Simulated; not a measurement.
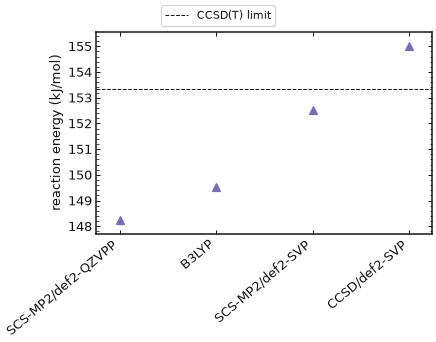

Electronic reaction energy of CdBrCl ([Cl][Cd][Br]) + NH₃ (N) → CdNH₂Cl ([NH2][Cd][Cl]) + HBr (Br) (SMILES in brackets) at several levels (functionals in def2-TZVPP unless a basis is named), isolated molecules at PBE0-D4 triple-zeta geometries, minima by their frequencies, no zero-point or thermal terms. The line is frozen-core CCSD(T) at the basis limit (MP2 extrapolated from triple and quadruple zeta, plus CCSD(T) less MP2 in a smaller set). The distance of SCS-MP2/def2-QZVPP, SCS-MP2/def2-SVP and CCSD/def2-SVP to the limit includes basis error. Core potentials past Kr. The limit lies 10.0 kJ/mol from CCSD(T)/def2-TZVPP, so the line itself is uncertain by a part of that.

**Which level comes closest to the line (CCSD(T) limit), and which misses most?**

Closest SCS-MP2/def2-SVP (152.5 kJ/mol), against 153.3 kJ/mol; farthest SCS-MP2/def2-QZVPP (148.3 kJ/mol).

**Give the values.**

```
             level  kJ/mol  less CCSD(T) limit
SCS-MP2/def2-QZVPP   148.3                −5.1
             B3LYP   149.5                −3.8
  SCS-MP2/def2-SVP   152.5                −0.8
     CCSD/def2-SVP   155.0                 1.7
     CCSD(T) limit   153.3                 0.0
```

Note: no scalar relativity up to krypton; outer-core shells are correlated without core-valence functions, which makes the correlated values less sure.
